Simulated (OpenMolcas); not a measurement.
# CH6BNO2 (SMILES COB(N)O): a chain of runs

Aim: the energy (HF/ANO-RCC-MB), then a single-point energy (CASSCF(2,2)/ANO-RCC-VDZP), then the energy along one coordinate (CASPT2(2,2)/ANO-RCC-VDZP), then an energy scan (SC-NEVPT2(2,2)/ANO-RCC-VDZP), then the energy along one coordinate (MC-PDFT[tPBE](2,2)/ANO-RCC-VDZP) of CH6BNO2. 

The results are computed with OpenMolcas 26.06.

**1. The structure to begin with**

The species is CH6BNO2 (11 atoms), meant as a singlet with charge 0. SMILES: `COB(N)O`. The coordinates come from a PBE0-D4/def2-TZVP relaxation. This is one conformer, not always the lowest.

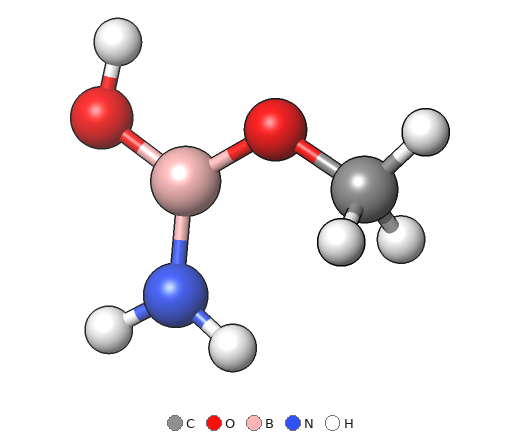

The structure, seen from a chosen angle (carbon grey, oxygen red, boron pink, nitrogen blue, hydrogen white).

**2. The energy at HF/ANO-RCC-MB (DKH2) (run 1)**

Contents of struct.xyz:

```xyz
11

C      0.713500     0.851600     1.129700
O     -0.446700     0.102500     0.878500
B     -0.644000    -0.506700    -0.338400
N      0.275800    -0.431900    -1.403700
O     -1.801000    -1.223100    -0.514800
H      0.801300     1.701800     0.443100
H      0.654400     1.238600     2.147600
H      1.616900     0.236000     1.047600
H      1.144100     0.066300    -1.366900
H      0.095200    -0.890900    -2.277500
H     -2.344100    -1.201100     0.275400
```

Contents of step1.input:

```
* CH6BNO2 Hartree-Fock
>>> EXPORT MOLCAS_PRINT=2

&gateway
 coord=struct.xyz
 basis=ANO-RCC-MB
 group=NoSym

&seward

&scf
 prorbitals=0

&localisation
 occupied
 freeze
 pipek-mezey

&localisation
 fileorb=$Project.LocOrb
 virtual
 pipek-mezey
```

On the command line:

```sh
export MOLCAS_MEM=1860
pymolcas step1.input > step1.log
```

Output, cut to the lines that bear on the results:

```text
--- Start Module: gateway ---
[...]
--- Stop Module: gateway /rc=_RC_ALL_IS_WELL_ ---
[...]
      Basis functions           31
[...]
       Convergence after  10 Iterations
[...]
::    Total SCF energy                               -270.2158052089
[...]
      Total spin, S                                     0.0000000000
[...]
      Total electronic charge=   40.000000
      Total            charge=   -0.000000
[...]
      Dipole Moment (debye):
      Origin of the operator (angstrom)=   -0.3815   -0.2421   -0.0498
                   X=  2.0778E+00               Y=  1.1201E+00               Z= -8.9657E-02           Total=  2.3622E+00
      Quadrupole Moment (debye*angstrom):
[...]
--- Start Module: localisation ---
[...]
--- Stop Module: localisation /rc=_RC_ALL_IS_WELL_ ---
--- Start Module: localisation ---
[...]
--- Stop Module: localisation /rc=_RC_ALL_IS_WELL_ ---
[...]
```

Wall time 2.7 s (1 thread of Intel Xeon 6975P-C (Granite Rapids), shared host); peak memory 0.38 GiB.

**3. A single-point energy at CASSCF(2,2)/ANO-RCC-VDZP (DKH2, RICD fitting) (run 2)**

struct.xyz is that of step 2.

Contents of step2.input:

```
&GATEWAY
 Coord=struct.xyz
 Basis=ANO-RCC-MB
 Group=NoSym

&SEWARD

&RASSCF
 FileOrb=$CurrDir/step1.LocOrb
 Alter=2
 1 14 20
 1 21 28
 Spin=1
 Nactel=2 0 0
 Inactive=19
 Ras2=2
 OrbListing=Nothing
>>> COPY $Project.RunFile RUNFIL1
>>> COPY $Project.RasOrb INPORB

&GATEWAY
 Coord=struct.xyz
 Basis=ANO-RCC-VDZP
 Group=NoSym
 RICD

&SEWARD
>>> COPY $Project.RunFile RUNFIL2

&EXPBAS

&RASSCF
 FileOrb=$Project.ExpOrb
 Spin=1
 Nactel=2 0 0
 Inactive=19
 Ras2=2
 OrbListing=Nothing
```

On the command line:

```sh
export MOLCAS_MEM=1860
pymolcas step2.input > step2.log
```

Output, cut to the lines that bear on the results:

```text
--- Start Module: gateway ---
[...]
      Basis functions           31
[...]
      Number of active orbitals                  2
[...]
      Spin quantum number                      0.0
[...]
      Active orbitals                            2
[...]
      Number of CSFs                             3
[...]
      Number of root(s) required                 1
[...]
      Convergence after  8 iterations
[...]
      printout of CI-coefficients larger than  0.05 for root  1
      energy=    -270.231499
      conf/sym  11     Coeff  Weight
             1  20   0.99562 0.99126
             3  02  -0.09347 0.00874
      Natural orbitals and occupation numbers for root  1
      sym 1:   1.982528   0.017472
      ************************************************************************************************************************
      *                                                    Final results                                                     *
[...]
::    RASSCF root number  1 Total energy:   -270.23149947
[...]
      Basis functions          100
[...]
      Convergence after 12 iterations
[...]
::    RASSCF root number  1 Total energy:   -270.64248580
[...]
      Total electronic charge=   40.000000
      Total            charge=   -0.000000
[...]
```

It took 8.4 s on 1 thread of Intel Xeon 6975P-C (Granite Rapids), shared host; peak memory 0.38 GiB.

**4. The energy along one coordinate at CASPT2(2,2)/ANO-RCC-VDZP (DKH2, RICD fitting, ipea shift 0.25 Eh, pt2 variant SS) (run 3)**

Contents of step3.input:

```
* CH6BNO2 CASPT2
>>> COPY $CurrDir/step2.RasOrb $Project.RasOrb
>>> ForEach K in (1, 2, 3, 4, 5, 6, 7, 8, 9)

&GATEWAY
  Coord
  $CurrDir/point$K.xyz
  Basis
  ANO-RCC-VDZP
  Group
  NoSym
  RICD

&SEWARD

&RASSCF
  FileOrb
  $Project.RasOrb
  Spin
  1
  Nactel
  2 0 0
  Inactive
  19
  Ras2
  2
  OrbListing
  Nothing

&CASPT2
  Imaginary
  0.2
  Frozen
  5
>>> EndDo
```

On the command line:

```sh
export MOLCAS_MEM=1860
pymolcas step3.input > step3.log
```

Output:

```text
--- Start Module: gateway ---

                                              &GATEWAY

                       available to each process: 1.9 GB of memory, 1 thread

++    Symmetry information:
      ---------------------

                    Character Table for C1

                             E
                    a        1  x, y, xy, Rz, z, xz, Ry, yz, Rx, I
--

++    Basis set information:
      ----------------------

      Basis set label: C.ANO-RCC...3S2P1D.

      Electronic valence basis set:
      ------------------
      Associated Effective Charge   6.000000 au
      Associated Actual Charge      6.000000 au
      Nuclear Model: Point charge

      Shell  nPrim  nBasis  Cartesian Spherical Contaminant
         s      14       3        X
         p       9       2        X
         d       4       1                 X

      Basis set label: O.ANO-RCC...3S2P1D.

      Electronic valence basis set:
      ------------------
      Associated Effective Charge   8.000000 au
      Associated Actual Charge      8.000000 au
      Nuclear Model: Point charge

      Shell  nPrim  nBasis  Cartesian Spherical Contaminant
         s      14       3        X
         p       9       2        X
         d       4       1                 X

      Basis set label: B.ANO-RCC...3S2P1D.

      Electronic valence basis set:
      ------------------
      Associated Effective Charge   5.000000 au
      Associated Actual Charge      5.000000 au
      Nuclear Model: Point charge

      Shell  nPrim  nBasis  Cartesian Spherical Contaminant
         s      14       3        X
         p       9       2        X
         d       5       1                 X

      Basis set label: N.ANO-RCC...3S2P1D.

      Electronic valence basis set:
      ------------------
      Associated Effective Charge   7.000000 au
      Associated Actual Charge      7.000000 au
      Nuclear Model: Point charge

      Shell  nPrim  nBasis  Cartesian Spherical Contaminant
         s      14       3        X
         p       9       2        X
         d       4       1                 X

      Basis set label: O.ANO-RCC...3S2P1D.

      Electronic valence basis set:
      ------------------
      Associated Effective Charge   8.000000 au
      Associated Actual Charge      8.000000 au
      Nuclear Model: Point charge

      Shell  nPrim  nBasis  Cartesian Spherical Contaminant
         s      14       3        X
         p       9       2        X
         d       4       1                 X

      Basis set label: H.ANO-RCC...2S1P.

      Electronic valence basis set:
      ------------------
      Associated Effective Charge   1.000000 au
      Associated Actual Charge      1.000000 au
      Nuclear Model: Point charge

      Shell  nPrim  nBasis  Cartesian Spherical Contaminant
         s       8       2        X
         p       4       1        X
--

++    Molecular structure info:
      -------------------------

                    ************************************************
                    **** Cartesian Coordinates / bohr, angstrom ****
                    ************************************************

     Center  Label                x              y              z                     x              y              z
        1      C1               1.511707       1.703036       2.141748              0.799961       0.901208       1.133364
        2      O2              -0.680753       0.287442       1.667048             -0.360239       0.152108       0.882164
        3      B3              -1.053596      -0.863779      -0.632559             -0.557539      -0.457092      -0.334736
[... 7 lines of this table left out ...]
       11      H11             -4.266319      -2.176005       0.527355             -2.257639      -1.151492       0.279064

                    ***************************************
                    *    InterNuclear Distances / bohr    *
                    ***************************************

               1 C1            2 O2            3 B3            4 N4            5 O5            6 H6
    1 C1       0.000000
    2 O2       2.652570        0.000000
    3 B3       4.567943        2.598561        0.000000
    4 N4       5.430150        4.635043        2.663436        0.000000
[... 6 lines of this table left out ...]
   11 H11      7.144145        4.497083        3.659088        6.057426        1.812421        8.094668

               7 H7            8 H8            9 H9           10 H10          11 H11
    7 H7       0.000000
    8 H8       3.349463        0.000000
    9 H9       7.079071        4.708561        0.000000
   10 H10      9.340101        7.230954        3.030961        0.000000
   11 H11      8.116648        8.095237        7.502961        6.698195        0.000000

                    *******************************************
                    *    InterNuclear Distances / angstrom    *
                    *******************************************

               1 C1            2 O2            3 B3            4 N4            5 O5            6 H6
    1 C1       0.000000
    2 O2       1.403680        0.000000
    3 B3       2.417251        1.375099        0.000000
    4 N4       2.873512        2.452759        1.409429        0.000000
[... 6 lines of this table left out ...]
   11 H11      3.780519        2.379754        1.936306        3.205452        0.959092        4.283514

[... 179 lines left out ...]
      Convergence after  9 iterations
[... 12 lines left out ...]
      conf/sym  11     Coeff  Weight
[... 14 lines left out ...]
      RASSCF energy for state  1                   -270.63070938
[... 42 lines left out ...]
      Dipole Moment (debye):
[... 109 lines left out ...]
      Imaginary shift                            0.20
[... 51 lines left out ...]
      Total energy:            -271.4053224276
[... 341 lines left out ...]
                                         RASSCF iterations: Energy and convergence statistics
[... 21 lines left out ...]
      energy=    -270.642488
[... 11 lines left out ...]
++    Final optimization conditions:
[... 17 lines left out ...]
      Von Neumann Entropy (Root   1) =  0.06802
[... 96 lines left out ...]
 ###    WARNING: User changed nr of frozen orbitals.                         ###
[... 89 lines left out ...]
      Reference energy:        -270.6424876170
[... 277 lines left out ...]
      Nuclear repulsion energy =  175.85561150
[... 89 lines left out ...]
      printout of CI-coefficients larger than  0.05 for root  1
[... 9 lines left out ...]
      *                                                    Final results                                                     *
[... 19 lines left out ...]
::    RASSCF root number  1 Total energy:   -270.63598338
[... 85 lines left out ...]
      Spin density orbitals for root   1 are written to the SPDORB.1 file
[... 99 lines left out ...]
  FINAL CASPT2 RESULT:
[... 27 lines left out ...]
::    CASPT2 Root  1     Total energy:   -271.41030699
[... 338 lines left out ...]
      Note: transformation to natural orbitals
[... 8 lines left out ...]
      Natural orbitals and occupation numbers for root  1
[... 20 lines left out ...]
      Final state energy(ies):
[... 87 lines left out ...]
      Natural orbitals for root   1 are written to the RASORB.1 file
[... 72 lines left out ...]
 Compute H0 matrices for state    1
[... 34 lines left out ...]
      Reference weight:           0.81379
[... 349 lines left out ...]
      Convergence after 10 iterations
[... 12 lines left out ...]
      conf/sym  11     Coeff  Weight
[... 14 lines left out ...]
      RASSCF energy for state  1                   -270.56791774
[... 42 lines left out ...]
      Dipole Moment (debye):
[... 109 lines left out ...]
      Imaginary shift                            0.20
[... 50 lines left out ...]
      Total energy:            -271.3400248683
[... 339 lines left out ...]
                                         RASSCF iterations: Energy and convergence statistics
[... 21 lines left out ...]
      energy=    -270.520722
[... 11 lines left out ...]
++    Final optimization conditions:
[... 17 lines left out ...]
      Von Neumann Entropy (Root   1) =  0.39034
[... 96 lines left out ...]
 ###    WARNING: User changed nr of frozen orbitals.                         ###
[... 87 lines left out ...]
      Reference energy:        -270.5207221053
[... 274 lines left out ...]
      Nuclear repulsion energy =  173.35625296
[... 89 lines left out ...]
      printout of CI-coefficients larger than  0.05 for root  1
[... 9 lines left out ...]
      *                                                    Final results                                                     *
[... 19 lines left out ...]
::    RASSCF root number  1 Total energy:   -270.48205839
[... 85 lines left out ...]
      Spin density orbitals for root   1 are written to the SPDORB.1 file
[... 96 lines left out ...]
  FINAL CASPT2 RESULT:
[... 26 lines left out ...]
::    CASPT2 Root  1     Total energy:   -271.24642425
[... 336 lines left out ...]
      Note: transformation to natural orbitals
[... 8 lines left out ...]
      Natural orbitals and occupation numbers for root  1
[... 20 lines left out ...]
      Final state energy(ies):
[... 87 lines left out ...]
      Natural orbitals for root   1 are written to the RASORB.1 file
[... 72 lines left out ...]
 Compute H0 matrices for state    1
[... 32 lines left out ...]
      Reference weight:           0.81517
[... 348 lines left out ...]
      Convergence after  9 iterations
[... 12 lines left out ...]
      conf/sym  11     Coeff  Weight
[... 14 lines left out ...]
      RASSCF energy for state  1                   -270.44860501
[... 42 lines left out ...]
      Dipole Moment (debye):
[... 20 lines left out ...]
      LoProp Charges per center

                   C1       O2       B3       N4       O5       H6       H7       H8       H9       H10
      Nuclear      6.0000   8.0000   5.0000   7.0000   8.0000   1.0000   1.0000   1.0000   1.0000   1.0000
      Electronic  -6.0291  -8.4865  -4.4268  -7.3461  -8.5929  -0.9173  -0.8956  -0.9173  -0.9981  -0.7484

      Total       -0.0291  -0.4865   0.5732  -0.3461  -0.5929   0.0827   0.1044   0.0827   0.0019   0.2516

                   H11
      Nuclear      1.0000
      Electronic  -0.6420

      Total        0.3580
--

      Natural Bond Order analysis for root number:  1

++    Natural Bond Order analysis
      ---------------------------
      Based on LoProp computed density
      -------------------------------------------------------------------------------------
      Atom A       Atom B       Bond Order
      -------------------------------------------------------------------------------------
      NBO located      0.997 non-bonded electrons on atom C1
      NBO located      0.999 non-bonded electrons on atom O2
      NBO located      0.991 non-bonded electrons on atom B3
      NBO located      1.001 non-bonded electrons on atom N4
      NBO located      0.999 non-bonded electrons on atom O5
      The remaining   18.145 electrons are to be considered as diffuse
--

--

      Average orbitals are written to the RASORB file
      Natural orbitals for root   1 are written to the RASORB.1 file
      Spin density orbitals for root   1 are written to the SPDORB.1 file

--- Stop Module: rasscf /rc=_RC_ALL_IS_WELL_ ---
--- Module rasscf spent 2 seconds ---

--- Start Module: caspt2 ---

                                              &CASPT2

                       available to each process: 1.9 GB of memory, 1 thread

 ###############################################################################
 ###    WARNING: User changed nr of frozen orbitals.                         ###
 ###############################################################################

++    Wave function specifications:
      -----------------------------

      Number of closed shell electrons          28
      Number of electrons in active shells       2
      Max number of holes in RAS1 space          0
      Max number of electrons in RAS3 space      0
      Number of inactive orbitals               14
      Number of active orbitals                  2
      Number of secondary orbitals              79
      Spin quantum number                      0.0
      State symmetry                             1
      Number of CSFs                             3
      Number of CASSCF root(s) available         1
      CASPT2 state passed to geometry opt.       1
      A file JOBMIX will be created
      This is a CASSCF or RASSCF reference function
--

++    Orbital specifications:
      -----------------------

      Symmetry species                           1
                                                 a
      Frozen orbitals                            5
      Inactive orbitals                         14
      Active orbitals                            2
      Secondary orbitals                        79
      Deleted orbitals                           0
      Number of basis functions                100
--

++    CASPT2 specifications:
      ----------------------

      Type of calculation                        SS-CASPT2
      Fock operator                              state-specific
      IPEA shift                                 0.25
      Real shift                                 0.00
      Imaginary shift                            0.20
      The input orbitals will be transformed to quasi-canonical
--

--------------------------------------------------------------------------------
 Estimated memory requirements:
  POLY3 :                   250070
  RHS:                      949700
  SIGMA :                   913600
  PRPCTL:                        0
 Available workspace:    232482498

++ CASPT2 computation for group   1

********************************************************************************
 Multi-State initialization phase begins for group   1
--------------------------------------------------------------------------------
********************************************************************************
 Compute H0 matrices for state    1
--------------------------------------------------------------------------------
--------------------------------------------------------------------------------
 H0 matrices have been computed.

********************************************************************************
  CASPT2 EQUATION SOLUTION
--------------------------------------------------------------------------------

  Total nr of CASPT2 parameters:
   Before reduction:      840446
   After  reduction:      825762

 Variance of |WF0>:       2.9535192239

 The contributions to the second order correlation energy in atomic units.
-----------------------------------------------------------------------------------------------------------------------------
  IT.      VJTU        VJTI        ATVX        AIVX        VJAI        BVAT        BJAT        BJAI        TOTAL       RNORM
-----------------------------------------------------------------------------------------------------------------------------
   1     0.000000   -0.000052    0.000000   -0.007522   -0.012149   -0.000172   -0.041493   -0.690846   -0.752234    0.001314
   2     0.000000   -0.000053    0.000000   -0.007564   -0.012156   -0.000172   -0.041537   -0.690861   -0.752343    0.000133
   3     0.000000   -0.000053    0.000000   -0.007565   -0.012155   -0.000172   -0.041537   -0.690859   -0.752342    0.000017
   4     0.000000   -0.000053    0.000000   -0.007565   -0.012155   -0.000172   -0.041536   -0.690859   -0.752340    0.000002
-----------------------------------------------------------------------------------------------------------------------------

  FINAL CASPT2 RESULT:

      Reference energy:        -270.4486050107
      E2 (Non-variational):      -0.7523404696
      Shift correction:          -0.0031115367
      E2 (Variational):          -0.7554520063
      Total energy:            -271.2040570170
      Residual norm:              0.0000002902
      Reference weight:           0.81651

      Contributions to the CASPT2 correlation energy
      Active & Virtual Only:         -0.0001717428
      One Inactive Excited:          -0.0491009620
      Two Inactive Excited:          -0.7030677647

++ Denominators, etc.
--------------------------------------------------------------------------------------------------------------
 Report on small energy denominators, large coefficients, and large energy contributions.
CASE  SYMM ACTIVE-MIX  NON-ACTIVE INDICES          DENOMINATOR     RHS VALUE       COEFFICIENT     CONTRIBUTION
VJTU     1  Mu1.0001  In1.019                       0.27505109     -0.00000116      0.00000374     -0.00000000
BJAIP    1  Se1.027 In1.019 Se1.027 In1.019         1.41533576      0.03945382     -0.02733020     -0.00107828
--

   (Skipping property calculation,
    use PROP keyword to activate)
--

  Total CASPT2 energies:
::    CASPT2 Root  1     Total energy:   -271.20405702

  A NEW JOBIPH FILE NAMED 'JOBMIX' IS PREPARED.
********************************************************************************
--- Stop Module: caspt2 /rc=_RC_ALL_IS_WELL_ ---
--- Module caspt2 spent 1 second ---

>>> END FOREACH

.##################.
.# Happy landing! #.
.##################.

    Timing: Wall=56.22 User=51.10 System=4.95
```

Run time: 57 s. Hardware: 1 thread of Intel Xeon 6975P-C (Granite Rapids), shared host; peak memory 0.082 GiB.

The scan, from its lowest point:

```tsv
H9–N4 (Å)	energy (kJ/mol)
0.902	30.8
1.002	0.0
1.102	17.7
1.252	86.5
1.453	202.2
1.703	334.2
2.003	447.9
2.404	526.4
3.005	559.2
```

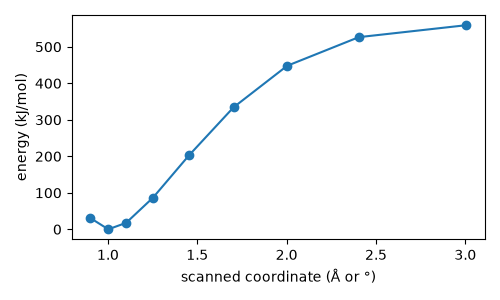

Energy along the scan.

[end of part 1 of 3]
